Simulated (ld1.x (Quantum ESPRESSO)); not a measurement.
**How the scale of all radii shapes a TM potential for Hg**

Aim: generate and test one potential in full, then change the scale of all radii and see what happens to hardness, ghosts and transferability.

The numbers are computed with ld1.x (Quantum ESPRESSO) 7.5 (PBE, scalar-relativistic, spin-unpolarised reference atom).

2 further runs of the same task are left out: 2 that didn't finish.

## (1) The atom and the settings

The settings as typed:

```json
{"element": "mercury (Hg, Z = 80)", "type": "norm-conserving Troullier–Martins (Kleinman–Bylander form)", "frozen core": "[Kr] 4d10 4f14 5s2", "valence charge": "18", "reference configuration": "5p6 5d9 6s0 6p0 (charge +3)", "partial waves": "6s (bound, empty): rc 1.60 bohr; 5p (bound): rc 1.10 bohr; 5d (bound): rc 2.00 bohr", "local potential": "all-electron potential smoothed inside 0.85 bohr (lloc = -1)", "core correction": "a·sin(br)/r model core, default radius (core density twice the valence density)"}
```

## (2) Generation of the first potential

File Hg.in:

```
 &input
   title='Hg', zed=80., rel=1, dft='PBE', iswitch=3,
   config='[Xe] 4f14 5d9 6s0 6p0',
   nld=3, rlderiv=2.20, eminld=-9.0, emaxld=5.0, deld=0.04
 /
 &inputp
   pseudotype=2, tm=.true., lloc=-1, rcloc=0.85,
   nlcc=.true.,
   file_pseudopw='Hg.UPF', file_wfcaegen='ae.wfc', file_wfcncgen='nc.wfc', file_beta='beta', file_chi='chi'
 /
3
6S  1  0   0.00   0.00  1.60  1.60  0.0
5P  2  1   6.00   0.00  1.10  1.10  0.0
5D  3  2   9.00   0.00  2.00  2.00  0.0
 &test
   configts(1)='5p6 5d9 6s0 6p0'
 /
```

The run is started by

```console
ld1.x < Hg.in > Hg.out
```

Output in Hg.out (without the banner and most projector matrices):

```text
     Program LD1 v.7.5
     --------------------------- All-electron run ----------------------------

     Hg
     scalar relativistic calculation

     atomic number is 80.00
     dft =PBE   lsd =0 sic =0 latt =0  beta=0.20 tr2=1.0E-14
     Exchange-correlation= PBE
                           (   1   4   3   4   0   0   0)
     mesh =1279 r(mesh) =  98.78773 a.u. xmin = -7.00 dx = 0.01250
     1 Ry =  13.60569312 eV, c = 137.03599908

     n l     nl                  e(Ry)          e(Ha)          e(eV)
     1 0     1S 1( 2.00)     -6116.7678     -3058.3839    -83222.8654
     2 0     2S 1( 2.00)     -1086.1558      -543.0779    -14777.9020
     2 1     2P 1( 6.00)      -936.7833      -468.3917    -12745.5864
     3 0     3S 1( 2.00)      -259.6819      -129.8410     -3533.1524
     3 1     3P 1( 6.00)      -216.5353      -108.2677     -2946.1129
     4 0     4S 1( 2.00)       -59.0743       -29.5371      -803.7468
     4 1     4P 1( 6.00)       -44.9317       -22.4658      -611.3267
     3 2     3D 1(10.00)      -171.1958       -85.5979     -2329.2373
     5 0     5S 1( 2.00)       -11.2032        -5.6016      -152.4269
     5 1     5P 1( 6.00)        -7.3902        -3.6951      -100.5490
     4 2     4D 1(10.00)       -28.1662       -14.0831      -383.2207
     4 3     4F 1(14.00)        -9.5802        -4.7901      -130.3453
     5 2     5D 1( 9.00)        -3.1221        -1.5610       -42.4779
     6 0     6S 1( 0.00)        -2.5103        -1.2551       -34.1542
     6 1     6P 1( 0.00)        -1.7707        -0.8853       -24.0912

     final scf error:  3.2E-15 reached in  30 iterations

     Etot =  -39240.641436 Ry,  -19620.320718 Ha, -533896.125329 eV

     Ekin =   44064.348421 Ry,   22032.174211 Ha,  599526.002281 eV
     Encl =  -97579.717702 Ry,  -48789.858851 Ha,-1327639.694084 eV
     Eh   =   15013.267445 Ry,    7506.633723 Ha,  204265.909634 eV
     Exc  =    -738.539600 Ry,    -369.269800 Ha,  -10048.343160 eV

     normalization and overlap integrals

     s(1S/1S) =  1.000000  <r> =   0.0166  <r2> =    0.0004  r(max) =   0.0102
     s(2S/2S) =  1.000000  <r> =   0.0699  <r2> =    0.0058  r(max) =   0.0589
     s(2P/2P) =  1.000000  <r> =   0.0633  <r2> =    0.0049  r(max) =   0.0488
     s(3S/3S) =  1.000000  <r> =   0.1806  <r2> =    0.0373  r(max) =   0.1662
     s(3P/3P) =  1.000000  <r> =   0.1821  <r2> =    0.0385  r(max) =   0.1662
     s(4S/4S) =  1.000000  <r> =   0.3992  <r2> =    0.1798  r(max) =   0.3746
     s(4P/4P) =  1.000000  <r> =   0.4254  <r2> =    0.2056  r(max) =   0.3938
     s(3D/3D) =  1.000000  <r> =   0.1650  <r2> =    0.0319  r(max) =   0.1361
     s(5S/5S) =  1.000000  <r> =   0.8999  <r2> =    0.9077  r(max) =   0.8232
     s(5P/5P) =  1.000000  <r> =   1.0333  <r2> =    1.2046  r(max) =   0.9328
     s(4D/4D) =  1.000000  <r> =   0.4489  <r2> =    0.2327  r(max) =   0.4037
     s(4F/4F) =  1.000000  <r> =   0.4823  <r2> =    0.2806  r(max) =   0.3653
     s(5D/5D) =  1.000000  <r> =   1.3853  <r2> =    2.2206  r(max) =   1.1394
     s(6S/6S) =  1.000000  <r> =   2.2284  <r2> =    5.5458  r(max) =   1.9997
     s(6P/6P) =  1.000000  <r> =   2.7358  <r2> =    8.3582  r(max) =   2.4424

     ------------------------ End of All-electron run ------------------------

     --------------------- Generating NC pseudopotential ---------------------

      Generating local potential from pseudized AE potential:
      Matching radius rcloc =   0.8500

      Local pseudo, rcloc= 0.855 Estimated cut-off energy=    33.31 Ry

      Computing core charge for nlcc:

       r > 0.75 : true rho core
       r < 0.75 : rho core = a sin(br)/r    a=  46.88  b=   3.49

      Integrated core pseudo-charge :  14.34

      Wfc   6S  rcut= 1.597  Using Troullier-Martins method

      Wfc   5P  rcut= 1.097  Using Troullier-Martins method

      Wfc   5D  rcut= 2.000  Using Troullier-Martins method

     ------------------- End of pseudopotential generation -------------------

     [... the all-electron block is printed once more ...]


     Computing logarithmic derivative in   2.19623

       Warning: n=3, l=1 expected 1 nodes, found 2
       Setting wfc to zero for this iteration
       (This warning will only be printed once per wavefunction)

     Computing logarithmic derivative in   2.19623
     Computing the partial wave expansion
     R is outside the sphere for l=    0 j= 0.00
     R is outside the sphere for l=    1 j= 0.00
     R is outside the sphere for l=    2 j= 0.00

     ---------------------- Testing the pseudopotential ----------------------

     Hg
     scalar relativistic calculation

     atomic number is 80.00   valence charge is 18.00
     dft =PBE   lsd =0 sic =0 latt =0  beta=0.20 tr2=1.0E-14
     mesh =1279 r(mesh) =  98.78773 xmin = -7.00 dx = 0.01250

     n l     nl             e AE (Ry)        e PS (Ry)    De AE-PS (Ry)
     2 1     5P   1( 6.00)       -7.39022       -7.39032        0.00011
     3 2     5D   1( 9.00)       -3.12207       -3.12207        0.00000
     1 0     6S   1( 0.00)       -2.51028       -2.51027       -0.00001
     3 1     6P   1( 0.00)       -1.77067       -2.12104        0.35037  !

     eps = 4.5E-18  iter =  6

     Etot =  -39240.641436 Ry,  -19620.320718 Ha, -533896.125329 eV
     Etotps =  -268.415985 Ry,    -134.207993 Ha,   -3651.985528 eV

     Ekin =      87.318023 Ry,      43.659011 Ha,    1188.022224 eV
     Encl =    -498.549587 Ry,    -249.274794 Ha,   -6783.112688 eV
     Ehrt =     162.456962 Ry,      81.228481 Ha,    2210.339570 eV
     Ecxc =     -65.308083 Ry,     -32.654042 Ha,    -888.561739 eV
     (Ecc =     -38.106024 Ry,     -19.053012 Ha,    -518.458869 eV)
     Epseu=      45.666700 Ry,      22.833350 Ha,     621.327105 eV

     ---------------------- End of pseudopotential test ----------------------
```

Wall time 2.4 s (1 thread, shared host). This counts the later configuration tests of the new file too.

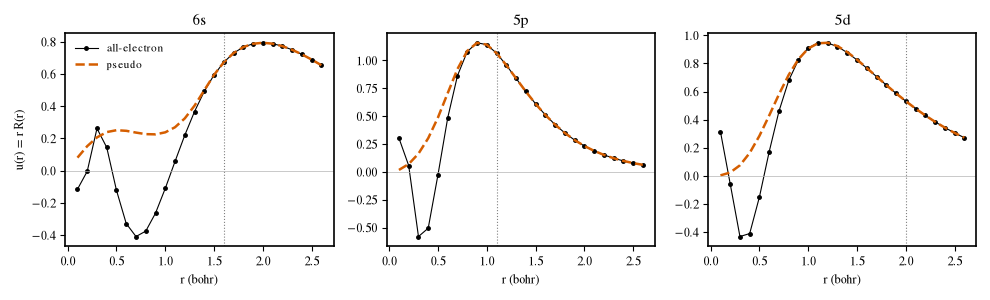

Bound waves of the atom and their pseudo partners (6s, 5p, 5d), with the matching radii dotted. The curves join 26 sampled radii, too few to resolve the innermost nodes.

## (3) Testing the new file in other configurations

File Hg.test.in:

```
 &input
   title='Hg', zed=80., rel=1, dft='PBE', iswitch=2,
   config='[Xe] 4f14 5d9 6s0 6p0'
 /
 &test
   file_pseudo='Hg.UPF', nconf=8,
   configts(1)='5p6 5d9 6s0 6p0',
   configts(2)='5p6 5d10 6s2 6p0',
   configts(3)='5p6 5d10 6s1 6p0',
   configts(4)='5p6 5d10 6s0 6p0',
   configts(5)='5p6 5d10 6s0 6p2',
   configts(6)='5p6 5d10 6s0 6p1',
   configts(7)='5p6 5d10 6s1 6p1',
   configts(8)='5p6 5d9 6s2 6p1'
 /
```

The run is started by

```console
ld1.x < Hg.test.in > Hg.test.out
```

Hg.test.out, the pseudopotential blocks, each with the warnings that came before it:

```text
     Warning: n=3, l=1 expected 1 nodes, found 2
     ---------------------- Testing the pseudopotential ----------------------

     Hg
     scalar relativistic calculation

     atomic number is 80.00   valence charge is 18.00
     dft =PBE   lsd =0 sic =0 latt =0  beta=0.20 tr2=1.0E-14
     mesh =1279 r(mesh) =  98.78773 xmin = -7.00 dx = 0.01250

     n l     nl             e AE (Ry)        e PS (Ry)    De AE-PS (Ry)
     2 1     5P   1( 6.00)       -7.39022       -7.39032        0.00011
     3 2     5D   1( 9.00)       -3.12207       -3.12207        0.00000
     1 0     6S   1( 0.00)       -2.51028       -2.51027       -0.00001
     3 1     6P   1( 0.00)       -1.77067       -2.12104        0.35037  !

     eps = 4.2E-16  iter =  6

     Etot =  -39240.641436 Ry,  -19620.320718 Ha, -533896.125328 eV
     Etotps =  -268.415985 Ry,    -134.207993 Ha,   -3651.985526 eV

     Ekin =      87.318023 Ry,      43.659011 Ha,    1188.022220 eV
     Encl =    -498.549586 Ry,    -249.274793 Ha,   -6783.112678 eV
     Ehrt =     162.456962 Ry,      81.228481 Ha,    2210.339566 eV
     Ecxc =     -65.308083 Ry,     -32.654042 Ha,    -888.561738 eV
     (Ecc =     -38.106024 Ry,     -19.053012 Ha,    -518.458869 eV)
     Epseu=      45.666700 Ry,      22.833350 Ha,     621.327103 eV

     ---------------------- End of pseudopotential test ----------------------

     ---------------------- Testing the pseudopotential ----------------------

     Hg
     scalar relativistic calculation

     atomic number is 80.00   valence charge is 18.00
     dft =PBE   lsd =0 sic =0 latt =0  beta=0.20 tr2=1.0E-14
     mesh =1279 r(mesh) =  98.78773 xmin = -7.00 dx = 0.01250

     n l     nl             e AE (Ry)        e PS (Ry)    De AE-PS (Ry)
     2 1     5P   1( 6.00)       -4.88878       -4.89031        0.00153
     3 2     5D   1(10.00)       -0.72470       -0.72507        0.00037
     1 0     6S   1( 2.00)       -0.50100       -0.50015       -0.00085
     3 1     6P   1( 0.00)       -0.07687       -0.09994        0.02306  !

     eps = 7.3E-15  iter = 12

     Etot =  -39245.432733 Ry,  -19622.716367 Ha, -533961.314250 eV
     Etotps =  -273.208010 Ry,    -136.604005 Ha,   -3717.184337 eV
     dEtot_ae =      -4.791297 Ry
     dEtot_ps =      -4.792024 Ry,   Delta E=       0.000727 Ry

     Ekin =      88.237352 Ry,      44.118676 Ha,    1200.530328 eV
     Encl =    -544.549116 Ry,    -272.274558 Ha,   -7408.968162 eV
     Ehrt =     202.734868 Ry,     101.367434 Ha,    2758.348396 eV
     Ecxc =     -67.396178 Ry,     -33.698089 Ha,    -916.971712 eV
     (Ecc =     -38.106024 Ry,     -19.053012 Ha,    -518.458869 eV)
     Epseu=      47.765065 Ry,      23.882532 Ha,     649.876814 eV

     ---------------------- End of pseudopotential test ----------------------

     ---------------------- Testing the pseudopotential ----------------------

     Hg
     scalar relativistic calculation

     atomic number is 80.00   valence charge is 18.00
     dft =PBE   lsd =0 sic =0 latt =0  beta=0.20 tr2=1.0E-14
     mesh =1279 r(mesh) =  98.78773 xmin = -7.00 dx = 0.01250

     n l     nl             e AE (Ry)        e PS (Ry)    De AE-PS (Ry)
     2 1     5P   1( 6.00)       -5.55824       -5.55922        0.00098
     3 2     5D   1(10.00)       -1.38485       -1.38501        0.00016
     1 0     6S   1( 1.00)       -1.08135       -1.08090       -0.00046
     3 1     6P   1( 0.00)       -0.54743       -0.63513        0.08770  !

     eps = 6.8E-16  iter = 15

     Etot =  -39244.647215 Ry,  -19622.323607 Ha, -533950.626722 eV
     Etotps =  -272.422900 Ry,    -136.211450 Ha,   -3706.502379 eV
     dEtot_ae =      -4.005779 Ry
     dEtot_ps =      -4.006915 Ry,   Delta E=       0.001136 Ry

     Ekin =      88.899121 Ry,      44.449561 Ha,    1209.534161 eV
     Encl =    -532.357508 Ry,    -266.178754 Ha,   -7243.092889 eV
     Ehrt =     191.107210 Ry,      95.553605 Ha,    2600.146053 eV
     Ecxc =     -66.921242 Ry,     -33.460621 Ha,    -910.509875 eV
     (Ecc =     -38.106024 Ry,     -19.053012 Ha,    -518.458869 eV)
     Epseu=      46.849518 Ry,      23.424759 Ha,     637.420171 eV

     ---------------------- End of pseudopotential test ----------------------

     ---------------------- Testing the pseudopotential ----------------------

     Hg
     scalar relativistic calculation

     atomic number is 80.00   valence charge is 18.00
     dft =PBE   lsd =0 sic =0 latt =0  beta=0.20 tr2=1.0E-14
     mesh =1279 r(mesh) =  98.78773 xmin = -7.00 dx = 0.01250

     n l     nl             e AE (Ry)        e PS (Ry)    De AE-PS (Ry)
     2 1     5P   1( 6.00)       -6.30509       -6.30533        0.00024
     3 2     5D   1(10.00)       -2.11540       -2.11548        0.00007
     1 0     6S   1( 0.00)       -1.71684       -1.71735        0.00052
     3 1     6P   1( 0.00)       -1.09195       -1.24788        0.15593  !

     eps = 8.7E-15  iter = 11

     Etot =  -39243.252559 Ry,  -19621.626280 Ha, -533931.651471 eV
     Etotps =  -271.027766 Ry,    -135.513883 Ha,   -3687.520607 eV
     dEtot_ae =      -2.611123 Ry
     dEtot_ps =      -2.611780 Ry,   Delta E=       0.000657 Ry

     Ekin =      89.624408 Ry,      44.812204 Ha,    1219.402190 eV
     Encl =    -518.657356 Ry,    -259.328678 Ha,   -7056.692816 eV
     Ehrt =     178.851566 Ry,      89.425783 Ha,    2433.399518 eV
     Ecxc =     -66.397126 Ry,     -33.198563 Ha,    -903.378917 eV
     (Ecc =     -38.106024 Ry,     -19.053012 Ha,    -518.458869 eV)
     Epseu=      45.550742 Ry,      22.775371 Ha,     619.749418 eV

     ---------------------- End of pseudopotential test ----------------------

     ---------------------- Testing the pseudopotential ----------------------

     Hg
     scalar relativistic calculation

     atomic number is 80.00   valence charge is 18.00
     dft =PBE   lsd =0 sic =0 latt =0  beta=0.20 tr2=1.0E-14
     mesh =1279 r(mesh) =  98.78773 xmin = -7.00 dx = 0.01250

     n l     nl             e AE (Ry)        e PS (Ry)    De AE-PS (Ry)
     2 1     5P   1( 6.00)       -5.19620       -5.06805       -0.12815  !
     3 2     5D   1(10.00)       -1.01557       -0.91615       -0.09943  !
     1 0     6S   1( 0.00)       -0.70677       -0.64575       -0.06102  !
     3 1     6P   1( 2.00)       -0.21092       -0.21648        0.00556  !

     eps = 5.5E-15  iter = 18

     Etot =  -39244.508454 Ry,  -19622.254227 Ha, -533948.738793 eV
     Etotps =  -272.392269 Ry,    -136.196134 Ha,   -3706.085616 eV
     dEtot_ae =      -3.867018 Ry
     dEtot_ps =      -3.976283 Ry,   Delta E=       0.109265 Ry

     Ekin =      92.792452 Ry,      46.396226 Ha,    1262.505626 eV
     Encl =    -545.261736 Ry,    -272.630868 Ha,   -7418.663847 eV
     Ehrt =     199.383753 Ry,      99.691877 Ha,    2712.754157 eV
     Ecxc =     -67.336819 Ry,     -33.668410 Ha,    -916.164096 eV
     (Ecc =     -38.106024 Ry,     -19.053012 Ha,    -518.458869 eV)
     Epseu=      48.030081 Ry,      24.015041 Ha,     653.482544 eV

     ---------------------- End of pseudopotential test ----------------------

     ---------------------- Testing the pseudopotential ----------------------

     Hg
     scalar relativistic calculation

     atomic number is 80.00   valence charge is 18.00
     dft =PBE   lsd =0 sic =0 latt =0  beta=0.20 tr2=1.0E-14
     mesh =1279 r(mesh) =  98.78773 xmin = -7.00 dx = 0.01250

     n l     nl             e AE (Ry)        e PS (Ry)    De AE-PS (Ry)
     2 1     5P   1( 6.00)       -5.69750       -5.60252       -0.09498  !
     3 2     5D   1(10.00)       -1.51465       -1.44370       -0.07095  !
     1 0     6S   1( 0.00)       -1.17228       -1.12999       -0.04229  !
     3 1     6P   1( 1.00)       -0.61591       -0.65987        0.04396  !

     eps = 3.7E-15  iter = 14

     Etot =  -39244.102581 Ry,  -19622.051290 Ha, -533943.216600 eV
     Etotps =  -271.964073 Ry,    -135.982036 Ha,   -3700.259713 eV
     dEtot_ae =      -3.461145 Ry
     dEtot_ps =      -3.548087 Ry,   Delta E=       0.086943 Ry

     Ekin =      92.348221 Ry,      46.174111 Ha,    1256.461559 eV
     Encl =    -534.990760 Ry,    -267.495380 Ha,   -7278.920103 eV
     Ehrt =     190.154082 Ry,      95.077041 Ha,    2587.178090 eV
     Ecxc =     -66.985380 Ry,     -33.492690 Ha,    -911.382529 eV
     (Ecc =     -38.106024 Ry,     -19.053012 Ha,    -518.458869 eV)
     Epseu=      47.509764 Ry,      23.754882 Ha,     646.403270 eV

     ---------------------- End of pseudopotential test ----------------------

     ---------------------- Testing the pseudopotential ----------------------

     Hg
     scalar relativistic calculation

     atomic number is 80.00   valence charge is 18.00
     dft =PBE   lsd =0 sic =0 latt =0  beta=0.20 tr2=1.0E-14
     mesh =1279 r(mesh) =  98.78773 xmin = -7.00 dx = 0.01250

     n l     nl             e AE (Ry)        e PS (Ry)    De AE-PS (Ry)
     2 1     5P   1( 6.00)       -5.05620       -4.98571       -0.07049  !
     3 2     5D   1(10.00)       -0.88438       -0.82749       -0.05689  !
     1 0     6S   1( 1.00)       -0.61674       -0.57914       -0.03760  !
     3 1     6P   1( 1.00)       -0.15271       -0.17070        0.01799  !

     eps = 2.2E-15  iter = 20

     Etot =  -39244.988876 Ry,  -19622.494438 Ha, -533955.275259 eV
     Etotps =  -272.811401 Ry,    -136.405701 Ha,   -3711.788206 eV
     dEtot_ae =      -4.347440 Ry
     dEtot_ps =      -4.395416 Ry,   Delta E=       0.047976 Ry

     Ekin =      90.506182 Ry,      45.253091 Ha,    1231.399338 eV
     Encl =    -544.807398 Ry,    -272.403699 Ha,   -7412.482272 eV
     Ehrt =     200.925109 Ry,     100.462554 Ha,    2733.725373 eV
     Ecxc =     -67.356524 Ry,     -33.678262 Ha,    -916.432199 eV
     (Ecc =     -38.106024 Ry,     -19.053012 Ha,    -518.458869 eV)
     Epseu=      47.921230 Ry,      23.960615 Ha,     652.001555 eV

     ---------------------- End of pseudopotential test ----------------------

     ---------------------- Testing the pseudopotential ----------------------

     Hg
     scalar relativistic calculation

     atomic number is 80.00   valence charge is 18.00
     dft =PBE   lsd =0 sic =0 latt =0  beta=0.20 tr2=1.0E-14
     mesh =1279 r(mesh) =  98.78773 xmin = -7.00 dx = 0.01250

     n l     nl             e AE (Ry)        e PS (Ry)    De AE-PS (Ry)
     2 1     5P   1( 6.00)       -5.27771       -5.18302       -0.09469  !
     3 2     5D   1( 9.00)       -1.05159       -0.97712       -0.07447  !
     1 0     6S   1( 2.00)       -0.68137       -0.63379       -0.04758  !
     3 1     6P   1( 1.00)       -0.17516       -0.20583        0.03067  !

     eps = 7.7E-15  iter = 18

     Etot =  -39244.670417 Ry,  -19622.335208 Ha, -533950.942405 eV
     Etotps =  -272.516059 Ry,    -136.258030 Ha,   -3707.769872 eV
     dEtot_ae =      -4.028981 Ry
     dEtot_ps =      -4.100074 Ry,   Delta E=       0.071093 Ry

     Ekin =      88.814857 Ry,      44.407428 Ha,    1208.387684 eV
     Encl =    -542.278266 Ry,    -271.139133 Ha,   -7378.071672 eV
     Ehrt =     198.086576 Ry,      99.043288 Ha,    2695.105161 eV
     Ecxc =     -67.043237 Ry,     -33.521619 Ha,    -912.169714 eV
     (Ecc =     -38.106024 Ry,     -19.053012 Ha,    -518.458869 eV)
     Epseu=      49.904012 Ry,      24.952006 Ha,     678.978669 eV

     ---------------------- End of pseudopotential test ----------------------
```

Excitation and ionisation energies from 5p6 5d9 6s0 6p0, with the error of the potential.

| valence configuration | charge | ΔE all-electron (eV) | error AE − PS (meV) |
| --- | --- | --- | --- |
| 5p6 5d10 6s2 6p0 | 0 | -65.189 | +9.9 |
| 5p6 5d10 6s1 6p0 | +1 | -54.501 | +15 |
| 5p6 5d10 6s0 6p0 | +2 | -35.526 | +8.9 |
| 5p6 5d10 6s0 6p2 | 0 | -52.613 | +1487 |
| 5p6 5d10 6s0 6p1 | +1 | -47.091 | +1183 |
| 5p6 5d10 6s1 6p1 | 0 | -59.150 | +653 |
| 5p6 5d9 6s2 6p1 | 0 | -54.817 | +967 |

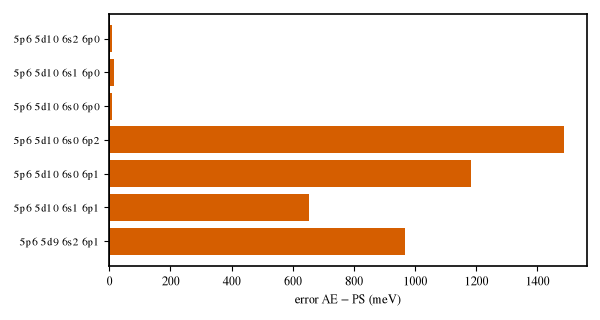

Error of the potential in each test configuration.

## (4) Does it scatter like the atom?

Taken from the files of the generation run. The phase is arctan(r·u′/u) with u = r·R, unwrapped, with energies in Ry. A pole is an energy at which the radial function vanishes at the test radius. The pseudo phase is shifted by a multiple of π to meet the all-electron one at the reference energy. Levels narrower than the energy grid can be missing from the poles. The last column is the largest difference on the grid between −1 and +1 Ry.

```tsv
channel	radius (bohr)	reference (Ry)	poles AE	poles PS	window around the reference with phases within 0.05 rad (Ry)	largest difference near zero (rad)
s	2.20	-2.51	0.85	-7.36, 0.82	-7.1 to 4.3	0.002
p	2.20	-7.39	-7.28, 3.30	-7.28, -1.69, 4.08	below -3.1	3.002
d	2.20	-3.12	-2.54	-2.54	below 1.0	0.040
```

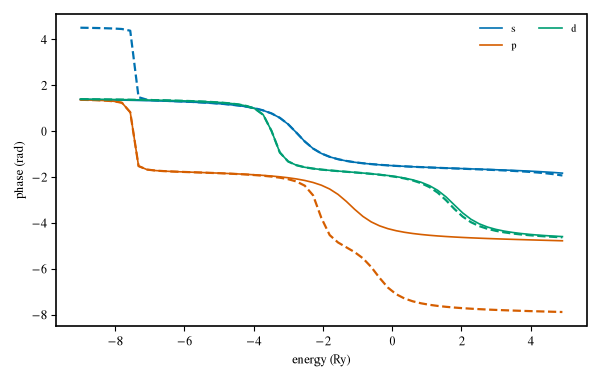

Phases by channel: all-electron solid, pseudo dashed.

(Continued in part 2 of 2.)
